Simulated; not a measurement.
# C2H5BN (SMILES B[N]C=C): UPBE/def2-SVPD

Aim: the vertical electron affinity of C2H5BN at UPBE/def2-SVPD, from 2 runs. 

Program for the calculation: unnamed code.

40 further runs of the same task are left out: 40 set aside as unsound or not needed.

## (1) Starting point

C2H5BN has 9 atoms, charge 0, and is taken as a doublet. As SMILES, `B[N]C=C`. The shape is that of a PBE0-D4/def2-TZVP optimisation.

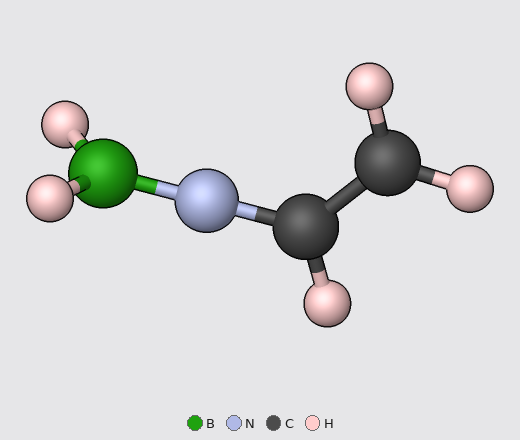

Viewed from a chosen angle; boron green, nitrogen light blue, carbon dark grey, hydrogen pink.

## (2) A single-point energy at UPBE/def2-SVPD

molecule.yaml reads:

```yaml
crystal:
  periodic: [false, false, false]
  atoms:
    - symbol: B
      position_ang: [-0.864600, 1.674800, -0.110400]
    - symbol: N
      position_ang: [-0.486400, 0.387700, -0.106200]
    - symbol: C
      position_ang: [-0.126200, -0.844400, -0.102100]
    - symbol: C
      position_ang: [1.161000, -1.270600, 0.212300]
    - symbol: H
      position_ang: [-1.300900, 2.164000, 0.896800]
    - symbol: H
      position_ang: [-0.758900, 2.316900, -1.120700]
    - symbol: H
      position_ang: [-0.871400, -1.601800, -0.359600]
    - symbol: H
      position_ang: [1.410600, -2.323300, 0.200400]
    - symbol: H
      position_ang: [1.925400, -0.549500, 0.472300]
basis:
  gaussian:
    orbitals: def2-SVPD
magnetization:
  spin_polarized: true
  initial_magnetization: 1
hamiltonian:
  xc: {name: PBE}
accuracy: high
output: {orbitals: {seedname: orbitals}}
```

Started as:

```sh
$ dft run molecule.yaml --threads 1 --pin off --max-ram 3480MiB --events-out events.jsonl --progress --plain --runs-dir runs
```

Standard output:

```text
Warning: RAYON_NUM_THREADS=1 ignored (pool sized by the plan → 1); use --threads N
Functional definition: PBE
  name "PBE"
  parameter kappa = 0.804
  parameter beta = 0.06672455060314922
  exchange = pbe_x(kappa = kappa, mu = beta*pi^2/3)
  correlation = pbe_c(beta = beta)
2481 factors; integrals over basis functions are off by at most 3.5e-9 eV
mean field evaluation 1: about -4304.7584 eV, gradient 3.6e1 eV
mean field evaluation 2: about -4288.1327 eV, gradient 6.6e1 eV
mean field evaluation 4: about -4311.5448 eV, gradient 4.7e0 eV
mean field evaluation 8: about -4311.6830 eV, gradient 1.2e-1 eV
mean field evaluation 16: about -4311.6821 eV, gradient 1.1e-4 eV
mean field -4311.68206294 eV, -158.4513932500 hartree, gradient 5.2e-8 eV, S^2 0.761934; 0 other end points of the search recorded, 0 dependent functions left out
reference -4311.68206754 eV, -158.4513934189 hartree; 15, 14 occupied and 105, 106 virtual orbitals, 2481 factors
Total energy: -4311.68206754 eV, -158.4513934189 hartree
```

Wall time 15 s (1 thread of Arm Neoverse V2, shared host); peak memory 0.42 GiB.

## (3) The singlet anion

job.yaml reads:

```yaml
crystal:
  periodic: [false, false, false]
  atoms:
    - symbol: B
      position_ang: [-0.864600, 1.674800, -0.110400]
    - symbol: "N"
      position_ang: [-0.486400, 0.387700, -0.106200]
    - symbol: C
      position_ang: [-0.126200, -0.844400, -0.102100]
    - symbol: C
      position_ang: [1.161000, -1.270600, 0.212300]
    - symbol: H
      position_ang: [-1.300900, 2.164000, 0.896800]
    - symbol: H
      position_ang: [-0.758900, 2.316900, -1.120700]
    - symbol: H
      position_ang: [-0.871400, -1.601800, -0.359600]
    - symbol: H
      position_ang: [1.410600, -2.323300, 0.200400]
    - symbol: H
      position_ang: [1.925400, -0.549500, 0.472300]
basis:
  gaussian:
    orbitals: def2-SVPD
total_charge: -1
magnetization:
  spin_polarized: false
hamiltonian:
  xc: pbe
accuracy: high
output:
  orbitals: {seedname: orbitals}
```

Started as:

```sh
$ dft run job.yaml --threads 1 --pin off --max-ram 3480MiB --events-out events.jsonl --progress --plain --runs-dir runs
```

Standard output:

```text
Warning: RAYON_NUM_THREADS=1 ignored (pool sized by the plan → 1); use --threads N
Functional definition: PBE
  name "PBE"
  parameter kappa = 0.804
  parameter beta = 0.06672455060314922
  exchange = pbe_x(kappa = kappa, mu = beta*pi^2/3)
  correlation = pbe_c(beta = beta)
2482 factors; integrals over basis functions are off by at most 3.5e-9 eV
mean field evaluation 1: about -4308.3560 eV, gradient 4.1e1 eV
mean field evaluation 2: about -4301.6252 eV, gradient 6.1e1 eV
mean field evaluation 4: about -4312.9187 eV, gradient 8.1e0 eV
mean field evaluation 8: about -4313.0838 eV, gradient 4.1e-1 eV
mean field evaluation 16: about -4313.0843 eV, gradient 1.1e-5 eV
mean field -4313.08431244 eV, -158.5029249688 hartree, gradient 4.2e-8 eV, S^2 0.000000; 0 other end points of the search recorded, 0 dependent functions left out
reference -4313.08431665 eV, -158.5029251235 hartree; 15, 15 occupied and 105, 105 virtual orbitals, 2482 factors
Total energy: -4313.08431665 eV, -158.5029251235 hartree
```

Run time: 9.9 s. Hardware: 1 thread of Arm Neoverse V2, shared host; peak memory 0.35 GiB.

## (4) What came out

Level: UPBE/def2-SVPD.

```
                                                            quantity          value
                                        doublet C2H5BN: total energy  -158.45139 Eh
                  doublet C2H5BN: HOMO energy (highest over α and β)       -5.57 eV
                   doublet C2H5BN: LUMO energy (lowest over α and β)       -4.26 eV
                                                doublet C2H5BN: ⟨S²⟩          0.762
                                         singlet anion: total energy  -158.50293 Eh
                                          singlet anion: HOMO energy        1.45 eV
                                          singlet anion: LUMO energy        4.18 eV
singlet anion: HOMO–LUMO gap (to an unbound level, set by the basis)        2.73 eV
                   vertical electron affinity (to the singlet anion)       1.402 eV
```

What this shows: At fixed nuclei the extra electron is bound by 1.40 eV (32 kcal/mol). The HOMO (singlet anion) lies at positive energy, 1.45 eV, as semi-local functionals often give for anions; only total energies tell whether the electron is bound.
